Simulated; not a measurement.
**HfH₂ClO₂F: molecular dynamics (part 1 of 5)**

HfH₂ClO₂F, computed with RKS BLYP-D4/def2-SVP.

It belongs to a series of runs on one base structure; here: dynamics from the start. Figures and captions count atoms from 1; the log counts them from 0 in places.

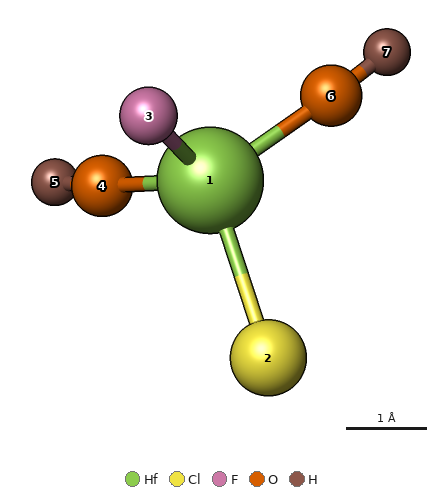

**Figure 1.** The starting structure (ball-and-stick view, seen at a tilt; atoms are numbered from 1 in the order of the input). Sticks mark near contacts. Bond lengths as drawn: Cl–Hf 2.39 Å, F–Hf 1.93 Å, Hf–O 1.93 Å and H–O 0.97 Å.

Summary

- outcome: finished
- mean temperature over the second half: 1987 K
- trajectory: 250 steps, 125 fs
- ensemble: nvt_langevin
- temperature in the input: 2000.0 K
- time step: 0.5 fs
- potential energy (last step): −20669.4729 eV
- mean-field energy (last step): −20669.1985 eV
- largest force (length of the vector) (last step): 4.593 eV/Å
- hardware: 2 threads of Arm Neoverse V2, 24 GiB of memory available, shared host
- wall time: 7.4 min (CPU time 14 min)
- peak memory: 0.2 GiB

Notes

So short a trajectory is not equilibrated. The logged temperature at the start can lie below the typed one, since it is counted over all degrees of freedom.

Input
```yaml
crystal:
  periodic: [false, false, false]
  atoms:
    - { symbol: Hf, position_ang: [-0.085397, -0.04388, 0.132399] }
    - { symbol: Cl, position_ang: [0.150299, 0.27776, 2.49296] }
    - { symbol: F, position_ang: [1.660179, -0.018791, -0.696479] }
    - { symbol: O, position_ang: [-1.13345, 1.393479, -0.612726] }
    - { symbol: H, position_ang: [-1.746451, 2.013541, -1.029718] }
    - { symbol: O, position_ang: [-0.89488, -1.761318, -0.20475] }
    - { symbol: H, position_ang: [-1.3956, -2.557192, -0.428187] }
basis:
  gaussian: { orbitals: def2-SVP }
hamiltonian:
  xc: blyp
  dispersion: d4
md:
  timestep: 0.5
  n_steps: 250
  ensemble: nvt_langevin
  temperature: 2000.0
  initial_velocities: maxwell_boltzmann
  seed: 570982
  friction: 0.05
```

Launch command:
```bash
dft run input.yaml --threads 2 --pin off --max-ram 3072MiB --backend cpu --events-out ev --progress --plain --runs-dir out
```

What the program printed
```
Engine: dft, aarch64-unknown-linux-gnu
Functional definition: BLYP
  parameter beta = 0.0042
  parameter a = 0.04918
  parameter b = 0.132
  parameter c = 0.2533
  parameter d = 0.349
  exchange = b88_x(beta = beta)
  correlation = lyp_c(a = a, b = b, c = c, d = d)
1059 factors; their error is unknown
mean field evaluation 1: about -20655.0313 eV, gradient 9.4e1 eV
mean field evaluation 2: about -20478.6174 eV, gradient 2.9e2 eV
mean field evaluation 4: about -20669.7148 eV, gradient 2.1e1 eV
mean field evaluation 8: about -20670.5704 eV, gradient 2.1e-1 eV
mean field evaluation 16: about -20670.4933 eV, gradient 3.5e-4 eV
mean field -20670.49326430 eV, -759.6266164997 hartree, gradient 8.4e-5 eV, S^2 0.000000; 0 other end points of the search recorded, 0 dependent functions left out
the calculation of the forces begins
reference -20670.49367594 eV, -759.6266316270 hartree; 28, 28 occupied and 74, 74 virtual orbitals, 1059 factors
md step     0: t =     0.00 fs  T =  1714.3 K  F+E_penalty+E_count = -20670.76490795 eV  E_kin = 1.551120 eV  (29 SCF iters)
these checks for a lower state are left out or cut short: starts, cluster_reference, orbital_swaps, neighbouring_geometries, increment
1059 factors; their error is unknown
mean field -20670.48081909 eV, -759.6261591463 hartree, gradient 8.8e-6 eV, S^2 0.000000; 0 other end points of the search recorded, 0 dependent functions left out
the calculation of the forces begins
reference -20670.48123069 eV, -759.6261742724 hartree; 28, 28 occupied and 74, 74 virtual orbitals, 1059 factors
md step     1: t =     0.50 fs  T =  1826.0 K  F+E_penalty+E_count = -20670.75309879 eV  E_kin = 1.652179 eV  (31 SCF iters, 3 dispersion substeps)
[... from here on the SCF iterations and repeated set-up lines of each step are left out, up to the last step ...]
md step     2: t =     1.00 fs  T =  1918.2 K  F+E_penalty+E_count = -20670.70651925 eV  E_kin = 1.735647 eV  (31 SCF iters, 3 dispersion substeps)
md step     3: t =     1.50 fs  T =  1949.2 K  F+E_penalty+E_count = -20670.62539057 eV  E_kin = 1.763632 eV  (31 SCF iters, 3 dispersion substeps)
md step     4: t =     2.00 fs  T =  1815.8 K  F+E_penalty+E_count = -20670.55557716 eV  E_kin = 1.642981 eV  (31 SCF iters, 3 dispersion substeps)
md step     5: t =     2.50 fs  T =  2014.8 K  F+E_penalty+E_count = -20670.54019152 eV  E_kin = 1.823006 eV  (30 SCF iters, 3 dispersion substeps)
md step     6: t =     3.00 fs  T =  1734.9 K  F+E_penalty+E_count = -20670.56119981 eV  E_kin = 1.569783 eV  (31 SCF iters, 3 dispersion substeps)
md step     7: t =     3.50 fs  T =  2201.0 K  F+E_penalty+E_count = -20670.59447446 eV  E_kin = 1.991539 eV  (30 SCF iters, 3 dispersion substeps)
md step     8: t =     4.00 fs  T =  1988.5 K  F+E_penalty+E_count = -20670.62903519 eV  E_kin = 1.799269 eV  (30 SCF iters, 3 dispersion substeps)
md step     9: t =     4.50 fs  T =  1777.9 K  F+E_penalty+E_count = -20670.65014375 eV  E_kin = 1.608662 eV  (30 SCF iters, 3 dispersion substeps)
md step    10: t =     5.00 fs  T =  1810.2 K  F+E_penalty+E_count = -20670.64608253 eV  E_kin = 1.637863 eV  (30 SCF iters, 3 dispersion substeps)
md step    11: t =     5.50 fs  T =  1797.8 K  F+E_penalty+E_count = -20670.61988647 eV  E_kin = 1.626725 eV  (30 SCF iters, 3 dispersion substeps)
md step    12: t =     6.00 fs  T =  1940.9 K  F+E_penalty+E_count = -20670.58117430 eV  E_kin = 1.756147 eV  (31 SCF iters, 3 dispersion substeps)
md step    13: t =     6.50 fs  T =  1768.5 K  F+E_penalty+E_count = -20670.53834075 eV  E_kin = 1.600138 eV  (30 SCF iters, 3 dispersion substeps)
md step    14: t =     7.00 fs  T =  1506.6 K  F+E_penalty+E_count = -20670.49933964 eV  E_kin = 1.363159 eV  (30 SCF iters, 3 dispersion substeps)
md step    15: t =     7.50 fs  T =  1514.0 K  F+E_penalty+E_count = -20670.46104892 eV  E_kin = 1.369853 eV  (31 SCF iters, 3 dispersion substeps)
md step    16: t =     8.00 fs  T =  1395.3 K  F+E_penalty+E_count = -20670.43484531 eV  E_kin = 1.262516 eV  (30 SCF iters, 3 dispersion substeps)
md step    17: t =     8.50 fs  T =  1623.2 K  F+E_penalty+E_count = -20670.43092604 eV  E_kin = 1.468724 eV  (31 SCF iters, 3 dispersion substeps)
md step    18: t =     9.00 fs  T =  1746.0 K  F+E_penalty+E_count = -20670.43665018 eV  E_kin = 1.579778 eV  (30 SCF iters, 3 dispersion substeps)
md step    19: t =     9.50 fs  T =  1689.4 K  F+E_penalty+E_count = -20670.42212306 eV  E_kin = 1.528598 eV  (49 SCF iters, 3 dispersion substeps)
md step    20: t =    10.00 fs  T =  1694.3 K  F+E_penalty+E_count = -20670.36927553 eV  E_kin = 1.533034 eV  (30 SCF iters, 3 dispersion substeps)
md step    21: t =    10.50 fs  T =  2064.7 K  F+E_penalty+E_count = -20670.29069272 eV  E_kin = 1.868205 eV  (30 SCF iters, 3 dispersion substeps)
md step    22: t =    11.00 fs  T =  1898.7 K  F+E_penalty+E_count = -20670.22349171 eV  E_kin = 1.717965 eV  (30 SCF iters, 3 dispersion substeps)
md step    23: t =    11.50 fs  T =  1894.9 K  F+E_penalty+E_count = -20670.20425074 eV  E_kin = 1.714535 eV  (30 SCF iters, 3 dispersion substeps)
md step    24: t =    12.00 fs  T =  1793.1 K  F+E_penalty+E_count = -20670.20259186 eV  E_kin = 1.622471 eV  (30 SCF iters, 3 dispersion substeps)
md step    25: t =    12.50 fs  T =  1780.3 K  F+E_penalty+E_count = -20670.18571617 eV  E_kin = 1.610881 eV  (31 SCF iters, 3 dispersion substeps)
md step    26: t =    13.00 fs  T =  1734.2 K  F+E_penalty+E_count = -20670.15830048 eV  E_kin = 1.569153 eV  (31 SCF iters, 3 dispersion substeps)
md step    27: t =    13.50 fs  T =  1998.5 K  F+E_penalty+E_count = -20670.09747823 eV  E_kin = 1.808244 eV  (31 SCF iters, 3 dispersion substeps)
md step    28: t =    14.00 fs  T =  1793.0 K  F+E_penalty+E_count = -20670.01552165 eV  E_kin = 1.622323 eV  (31 SCF iters, 3 dispersion substeps)
md step    29: t =    14.50 fs  T =  1798.5 K  F+E_penalty+E_count = -20669.94378737 eV  E_kin = 1.627304 eV  (31 SCF iters, 3 dispersion substeps)
md step    30: t =    15.00 fs  T =  1812.3 K  F+E_penalty+E_count = -20669.88211984 eV  E_kin = 1.639809 eV  (30 SCF iters, 3 dispersion substeps)
md step    31: t =    15.50 fs  T =  1664.2 K  F+E_penalty+E_count = -20669.84789425 eV  E_kin = 1.505796 eV  (30 SCF iters, 3 dispersion substeps)
md step    32: t =    16.00 fs  T =  1876.4 K  F+E_penalty+E_count = -20669.86631786 eV  E_kin = 1.697787 eV  (31 SCF iters, 3 dispersion substeps)
md step    33: t =    16.50 fs  T =  2018.4 K  F+E_penalty+E_count = -20669.93279528 eV  E_kin = 1.826256 eV  (30 SCF iters, 3 dispersion substeps)
md step    34: t =    17.00 fs  T =  1867.0 K  F+E_penalty+E_count = -20670.00896117 eV  E_kin = 1.689277 eV  (30 SCF iters, 3 dispersion substeps)
md step    35: t =    17.50 fs  T =  2066.7 K  F+E_penalty+E_count = -20670.07049819 eV  E_kin = 1.870018 eV  (30 SCF iters, 3 dispersion substeps)
md step    36: t =    18.00 fs  T =  1843.6 K  F+E_penalty+E_count = -20670.10183795 eV  E_kin = 1.668119 eV  (30 SCF iters, 3 dispersion substeps)
md step    37: t =    18.50 fs  T =  1922.8 K  F+E_penalty+E_count = -20670.06729134 eV  E_kin = 1.739749 eV  (30 SCF iters, 3 dispersion substeps)
md step    38: t =    19.00 fs  T =  1941.1 K  F+E_penalty+E_count = -20669.99434470 eV  E_kin = 1.756390 eV  (31 SCF iters, 3 dispersion substeps)
md step    39: t =    19.50 fs  T =  2351.7 K  F+E_penalty+E_count = -20669.93706755 eV  E_kin = 2.127861 eV  (30 SCF iters, 3 dispersion substeps)
md step    40: t =    20.00 fs  T =  2147.1 K  F+E_penalty+E_count = -20669.93037411 eV  E_kin = 1.942773 eV  (30 SCF iters, 3 dispersion substeps)
md step    41: t =    20.50 fs  T =  2464.3 K  F+E_penalty+E_count = -20669.94661300 eV  E_kin = 2.229764 eV  (31 SCF iters, 3 dispersion substeps)
md step    42: t =    21.00 fs  T =  2741.2 K  F+E_penalty+E_count = -20669.94986885 eV  E_kin = 2.480271 eV  (31 SCF iters, 3 dispersion substeps)
md step    43: t =    21.50 fs  T =  2721.1 K  F+E_penalty+E_count = -20669.90830041 eV  E_kin = 2.462144 eV  (31 SCF iters, 3 dispersion substeps)
md step    44: t =    22.00 fs  T =  2660.2 K  F+E_penalty+E_count = -20669.81936212 eV  E_kin = 2.406977 eV  (31 SCF iters, 3 dispersion substeps)
md step    45: t =    22.50 fs  T =  2425.9 K  F+E_penalty+E_count = -20669.69541533 eV  E_kin = 2.195002 eV  (30 SCF iters, 3 dispersion substeps)
md step    46: t =    23.00 fs  T =  2020.5 K  F+E_penalty+E_count = -20669.58195917 eV  E_kin = 1.828179 eV  (31 SCF iters, 3 dispersion substeps)
md step    47: t =    23.50 fs  T =  1802.3 K  F+E_penalty+E_count = -20669.51188308 eV  E_kin = 1.630750 eV  (31 SCF iters, 3 dispersion substeps)
md step    48: t =    24.00 fs  T =  1754.7 K  F+E_penalty+E_count = -20669.45788626 eV  E_kin = 1.587706 eV  (31 SCF iters, 3 dispersion substeps)
md step    49: t =    24.50 fs  T =  1859.4 K  F+E_penalty+E_count = -20669.40950909 eV  E_kin = 1.682403 eV  (31 SCF iters, 3 dispersion substeps)
md step    50: t =    25.00 fs  T =  1546.9 K  F+E_penalty+E_count = -20669.39848808 eV  E_kin = 1.399657 eV  (31 SCF iters, 3 dispersion substeps)
md step    51: t =    25.50 fs  T =  1660.2 K  F+E_penalty+E_count = -20669.45473584 eV  E_kin = 1.502171 eV  (31 SCF iters, 3 dispersion substeps)
md step    52: t =    26.00 fs  T =  1732.4 K  F+E_penalty+E_count = -20669.55292161 eV  E_kin = 1.567485 eV  (53 SCF iters, 3 dispersion substeps)
md step    53: t =    26.50 fs  T =  2184.6 K  F+E_penalty+E_count = -20669.64378458 eV  E_kin = 1.976666 eV  (31 SCF iters, 3 dispersion substeps)
md step    54: t =    27.00 fs  T =  2388.8 K  F+E_penalty+E_count = -20669.68984903 eV  E_kin = 2.161427 eV  (31 SCF iters, 3 dispersion substeps)
md step    55: t =    27.50 fs  T =  2244.6 K  F+E_penalty+E_count = -20669.64903004 eV  E_kin = 2.030943 eV  (31 SCF iters, 3 dispersion substeps)
md step    56: t =    28.00 fs  T =  2346.1 K  F+E_penalty+E_count = -20669.54291072 eV  E_kin = 2.122830 eV  (30 SCF iters, 3 dispersion substeps)
md step    57: t =    28.50 fs  T =  2368.8 K  F+E_penalty+E_count = -20669.41323198 eV  E_kin = 2.143360 eV  (31 SCF iters, 3 dispersion substeps)
md step    58: t =    29.00 fs  T =  2520.8 K  F+E_penalty+E_count = -20669.30670127 eV  E_kin = 2.280886 eV  (30 SCF iters, 3 dispersion substeps)
md step    59: t =    29.50 fs  T =  2318.5 K  F+E_penalty+E_count = -20669.28694203 eV  E_kin = 2.097796 eV  (30 SCF iters, 3 dispersion substeps)
md step    60: t =    30.00 fs  T =  2407.6 K  F+E_penalty+E_count = -20669.38645488 eV  E_kin = 2.178450 eV  (30 SCF iters, 3 dispersion substeps)
md step    61: t =    30.50 fs  T =  2561.0 K  F+E_penalty+E_count = -20669.49312766 eV  E_kin = 2.317209 eV  (30 SCF iters, 3 dispersion substeps)
md step    62: t =    31.00 fs  T =  2630.2 K  F+E_penalty+E_count = -20669.51221373 eV  E_kin = 2.379872 eV  (30 SCF iters, 3 dispersion substeps)
md step    63: t =    31.50 fs  T =  2604.5 K  F+E_penalty+E_count = -20669.44651899 eV  E_kin = 2.356647 eV  (31 SCF iters, 3 dispersion substeps)
md step    64: t =    32.00 fs  T =  2368.4 K  F+E_penalty+E_count = -20669.33494148 eV  E_kin = 2.142994 eV  (31 SCF iters, 3 dispersion substeps)
md step    65: t =    32.50 fs  T =  2558.1 K  F+E_penalty+E_count = -20669.21687718 eV  E_kin = 2.314593 eV  (31 SCF iters, 3 dispersion substeps)
md step    66: t =    33.00 fs  T =  2218.9 K  F+E_penalty+E_count = -20669.13306798 eV  E_kin = 2.007715 eV  (32 SCF iters, 3 dispersion substeps)
md step    67: t =    33.50 fs  T =  2187.8 K  F+E_penalty+E_count = -20669.12102808 eV  E_kin = 1.979594 eV  (31 SCF iters, 3 dispersion substeps)
md step    68: t =    34.00 fs  T =  2162.5 K  F+E_penalty+E_count = -20669.18204681 eV  E_kin = 1.956646 eV  (32 SCF iters, 3 dispersion substeps)
md step    69: t =    34.50 fs  T =  1895.5 K  F+E_penalty+E_count = -20669.29216032 eV  E_kin = 1.715119 eV  (33 SCF iters, 3 dispersion substeps)
md step    70: t =    35.00 fs  T =  2005.5 K  F+E_penalty+E_count = -20669.41131050 eV  E_kin = 1.814642 eV  (33 SCF iters, 3 dispersion substeps)
md step    71: t =    35.50 fs  T =  2151.5 K  F+E_penalty+E_count = -20669.52117423 eV  E_kin = 1.946718 eV  (33 SCF iters, 3 dispersion substeps)
md step    72: t =    36.00 fs  T =  2389.5 K  F+E_penalty+E_count = -20669.60321600 eV  E_kin = 2.162096 eV  (33 SCF iters, 3 dispersion substeps)
md step    73: t =    36.50 fs  T =  2553.2 K  F+E_penalty+E_count = -20669.63970496 eV  E_kin = 2.310208 eV  (33 SCF iters, 3 dispersion substeps)
md step    74: t =    37.00 fs  T =  2869.0 K  F+E_penalty+E_count = -20669.63594612 eV  E_kin = 2.595900 eV  (31 SCF iters, 3 dispersion substeps)
md step    75: t =    37.50 fs  T =  2779.0 K  F+E_penalty+E_count = -20669.59355821 eV  E_kin = 2.514536 eV  (32 SCF iters, 3 dispersion substeps)
md step    76: t =    38.00 fs  T =  2680.9 K  F+E_penalty+E_count = -20669.52896740 eV  E_kin = 2.425761 eV  (31 SCF iters, 3 dispersion substeps)
md step    77: t =    38.50 fs  T =  2370.9 K  F+E_penalty+E_count = -20669.47689676 eV  E_kin = 2.145203 eV  (32 SCF iters, 3 dispersion substeps)
md step    78: t =    39.00 fs  T =  2535.1 K  F+E_penalty+E_count = -20669.44817060 eV  E_kin = 2.293777 eV  (32 SCF iters, 3 dispersion substeps)
md step    79: t =    39.50 fs  T =  2538.5 K  F+E_penalty+E_count = -20669.46290780 eV  E_kin = 2.296854 eV  (30 SCF iters, 3 dispersion substeps)
md step    80: t =    40.00 fs  T =  2470.6 K  F+E_penalty+E_count = -20669.53269446 eV  E_kin = 2.235441 eV  (31 SCF iters, 3 dispersion substeps)
md step    81: t =    40.50 fs  T =  2474.4 K  F+E_penalty+E_count = -20669.61728665 eV  E_kin = 2.238878 eV  (31 SCF iters, 3 dispersion substeps)
md step    82: t =    41.00 fs  T =  2673.6 K  F+E_penalty+E_count = -20669.69005846 eV  E_kin = 2.419135 eV  (33 SCF iters, 3 dispersion substeps)
md step    83: t =    41.50 fs  T =  2851.6 K  F+E_penalty+E_count = -20669.72242221 eV  E_kin = 2.580222 eV  (31 SCF iters, 3 dispersion substeps)
md step    84: t =    42.00 fs  T =  3256.5 K  F+E_penalty+E_count = -20669.71434440 eV  E_kin = 2.946585 eV  (31 SCF iters, 3 dispersion substeps)
md step    85: t =    42.50 fs  T =  3400.5 K  F+E_penalty+E_count = -20669.69747816 eV  E_kin = 3.076799 eV  (32 SCF iters, 3 dispersion substeps)
md step    86: t =    43.00 fs  T =  3374.6 K  F+E_penalty+E_count = -20669.69019574 eV  E_kin = 3.053384 eV  (53 SCF iters, 3 dispersion substeps)
md step    87: t =    43.50 fs  T =  3103.7 K  F+E_penalty+E_count = -20669.67694448 eV  E_kin = 2.808329 eV  (31 SCF iters, 3 dispersion substeps)
md step    88: t =    44.00 fs  T =  2644.7 K  F+E_penalty+E_count = -20669.66306247 eV  E_kin = 2.392997 eV  (32 SCF iters, 3 dispersion substeps)
md step    89: t =    44.50 fs  T =  2997.6 K  F+E_penalty+E_count = -20669.66716786 eV  E_kin = 2.712295 eV  (31 SCF iters, 3 dispersion substeps)
md step    90: t =    45.00 fs  T =  2635.9 K  F+E_penalty+E_count = -20669.69223380 eV  E_kin = 2.384994 eV  (31 SCF iters, 3 dispersion substeps)
md step    91: t =    45.50 fs  T =  2969.9 K  F+E_penalty+E_count = -20669.73177967 eV  E_kin = 2.687193 eV  (32 SCF iters, 3 dispersion substeps)
md step    92: t =    46.00 fs  T =  3397.9 K  F+E_penalty+E_count = -20669.76336600 eV  E_kin = 3.074464 eV  (31 SCF iters, 3 dispersion substeps)
md step    93: t =    46.50 fs  T =  3324.3 K  F+E_penalty+E_count = -20669.77592937 eV  E_kin = 3.007891 eV  (31 SCF iters, 3 dispersion substeps)
md step    94: t =    47.00 fs  T =  3610.9 K  F+E_penalty+E_count = -20669.77250586 eV  E_kin = 3.267169 eV  (31 SCF iters, 3 dispersion substeps)
md step    95: t =    47.50 fs  T =  3716.5 K  F+E_penalty+E_count = -20669.76026272 eV  E_kin = 3.362791 eV  (31 SCF iters, 5 dispersion substeps)
md step    96: t =    48.00 fs  T =  3538.3 K  F+E_penalty+E_count = -20669.74863001 eV  E_kin = 3.201538 eV  (31 SCF iters, 5 dispersion substeps)
md step    97: t =    48.50 fs  T =  3483.5 K  F+E_penalty+E_count = -20669.74499112 eV  E_kin = 3.151965 eV  (30 SCF iters, 5 dispersion substeps)
md step    98: t =    49.00 fs  T =  3597.3 K  F+E_penalty+E_count = -20669.74707993 eV  E_kin = 3.254930 eV  (29 SCF iters, 5 dispersion substeps)
md step    99: t =    49.50 fs  T =  3812.1 K  F+E_penalty+E_count = -20669.74627299 eV  E_kin = 3.449269 eV  (32 SCF iters, 5 dispersion substeps)
md step   100: t =    50.00 fs  T =  2870.8 K  F+E_penalty+E_count = -20669.73952432 eV  E_kin = 2.597547 eV  (31 SCF iters, 5 dispersion substeps)
md step   101: t =    50.50 fs  T =  2595.9 K  F+E_penalty+E_count = -20669.73385005 eV  E_kin = 2.348865 eV  (30 SCF iters, 5 dispersion substeps)
md step   102: t =    51.00 fs  T =  2636.0 K  F+E_penalty+E_count = -20669.72713655 eV  E_kin = 2.385087 eV  (32 SCF iters, 5 dispersion substeps)
md step   103: t =    51.50 fs  T =  2638.8 K  F+E_penalty+E_count = -20669.72401675 eV  E_kin = 2.387671 eV  (30 SCF iters, 5 dispersion substeps)
md step   104: t =    52.00 fs  T =  2797.1 K  F+E_penalty+E_count = -20669.71329133 eV  E_kin = 2.530846 eV  (31 SCF iters, 5 dispersion substeps)
md step   105: t =    52.50 fs  T =  2516.7 K  F+E_penalty+E_count = -20669.68531402 eV  E_kin = 2.277163 eV  (31 SCF iters, 5 dispersion substeps)
md step   106: t =    53.00 fs  T =  2740.6 K  F+E_penalty+E_count = -20669.67389560 eV  E_kin = 2.479788 eV  (31 SCF iters, 5 dispersion substeps)
md step   107: t =    53.50 fs  T =  2681.6 K  F+E_penalty+E_count = -20669.69572474 eV  E_kin = 2.426409 eV  (31 SCF iters, 5 dispersion substeps)
md step   108: t =    54.00 fs  T =  2807.1 K  F+E_penalty+E_count = -20669.74714187 eV  E_kin = 2.539882 eV  (31 SCF iters, 5 dispersion substeps)
md step   109: t =    54.50 fs  T =  2776.8 K  F+E_penalty+E_count = -20669.81910724 eV  E_kin = 2.512484 eV  (31 SCF iters, 5 dispersion substeps)
md step   110: t =    55.00 fs  T =  2750.6 K  F+E_penalty+E_count = -20669.88352143 eV  E_kin = 2.488767 eV  (31 SCF iters, 5 dispersion substeps)
md step   111: t =    55.50 fs  T =  2641.7 K  F+E_penalty+E_count = -20669.93941616 eV  E_kin = 2.390261 eV  (30 SCF iters, 5 dispersion substeps)
md step   112: t =    56.00 fs  T =  2607.1 K  F+E_penalty+E_count = -20669.97415484 eV  E_kin = 2.358945 eV  (31 SCF iters, 5 dispersion substeps)
md step   113: t =    56.50 fs  T =  2201.0 K  F+E_penalty+E_count = -20669.97639638 eV  E_kin = 1.991468 eV  (30 SCF iters, 5 dispersion substeps)
md step   114: t =    57.00 fs  T =  2131.2 K  F+E_penalty+E_count = -20669.96421546 eV  E_kin = 1.928352 eV  (31 SCF iters, 5 dispersion substeps)
md step   115: t =    57.50 fs  T =  2052.4 K  F+E_penalty+E_count = -20669.95341893 eV  E_kin = 1.857024 eV  (30 SCF iters, 5 dispersion substeps)
md step   116: t =    58.00 fs  T =  1690.6 K  F+E_penalty+E_count = -20669.96399455 eV  E_kin = 1.529731 eV  (31 SCF iters, 5 dispersion substeps)
md step   117: t =    58.50 fs  T =  1591.2 K  F+E_penalty+E_count = -20669.99635168 eV  E_kin = 1.439754 eV  (30 SCF iters, 5 dispersion substeps)
md step   118: t =    59.00 fs  T =  1535.1 K  F+E_penalty+E_count = -20670.03244276 eV  E_kin = 1.388947 eV  (31 SCF iters, 5 dispersion substeps)
md step   119: t =    59.50 fs  T =  1761.1 K  F+E_penalty+E_count = -20670.05328635 eV  E_kin = 1.593493 eV  (32 SCF iters, 5 dispersion substeps)
md step   120: t =    60.00 fs  T =  2048.8 K  F+E_penalty+E_count = -20670.04351710 eV  E_kin = 1.853814 eV  (31 SCF iters, 5 dispersion substeps)
md step   121: t =    60.50 fs  T =  1929.2 K  F+E_penalty+E_count = -20670.01837999 eV  E_kin = 1.745616 eV  (52 SCF iters, 5 dispersion substeps)
md step   122: t =    61.00 fs  T =  2077.1 K  F+E_penalty+E_count = -20669.99895161 eV  E_kin = 1.879441 eV  (30 SCF iters, 5 dispersion substeps)
md step   123: t =    61.50 fs  T =  2334.7 K  F+E_penalty+E_count = -20669.99214903 eV  E_kin = 2.112442 eV  (31 SCF iters, 5 dispersion substeps)
```
